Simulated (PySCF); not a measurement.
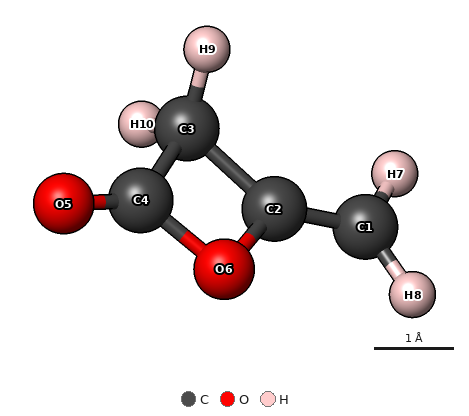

Fig. 1: The input geometry (ball-and-stick view, seen at a tilt; atoms are numbered from 1 in the order of the input). Bond lengths as drawn: C–C 1.31 to 1.52 Å, C–H 1.07 to 1.09 Å and C–O 1.18 to 1.40 Å.

C4H4O2: single-point calculation

System: C4H4O2 (diketene), multiplicity 3.
Method: HF/STO-3G, UHF (PySCF 2.14.0).

The geometry is that of the parent species in another charge or spin state. The geometry comes from this level: GFN2-xTB.

### The input (calc.py)
```python
from pyscf import gto, scf

system = gto.M(
    atom='''
C   -0.418860  -1.696080   0.332120
C   -0.266290  -0.427330   0.031400
C    0.804810   0.630190   0.083790
C   -0.306970   1.484820  -0.504910
O   -0.449020   2.607050  -0.856780
O   -1.211320   0.455000  -0.513740
H    0.396380  -2.258450   0.747430
H   -1.354400  -2.199160   0.172010
H    1.141800   0.926410   1.074700
H    1.663870   0.477560  -0.566010
''',
    basis='sto-3g',
    max_memory=1860,
    spin=2,
    verbose=3,
)

myscf = scf.UHF(system)
myscf.conv_tol = 1e-10
myscf.kernel()
if not myscf.converged:
    myscf = myscf.newton().run(myscf.mo_coeff, myscf.mo_occ)

e_tot = myscf.e_tot
print('E(%s) = %.9f' % ('HF', e_tot))
```

Hardware: 1 thread of Arm Neoverse V2, 24 GiB of memory available, shared host.

Launch command:
```bash
OMP_NUM_THREADS=1 python calc.py
```

### What the program printed
```
WARN: HOMO 0.145148701952691 >= LUMO -0.19515053564364

WARN: HOMO 0.0190497342945966 >= LUMO 0.0199868475344172

WARN: HOMO 0.0172206995652944 >= LUMO -0.0383715999433385

WARN: HOMO 0.0110382921043972 >= LUMO -0.0293400641928698

converged SCF energy = -299.40212288643  <S^2> = 2.1966039  2S+1 = 3.1283247
E(HF) = -299.402122886
```

### Results in brief

- outcome: converged
- total energy: −299.402123 hartree
- basis functions: 34
- ⟨S²⟩: 2.197
- dipole moment: 2.17 D
- wall time: 0.74 s
- peak memory: 0.1 GiB

### Notes

Further notes kept with the run: spin contamination.
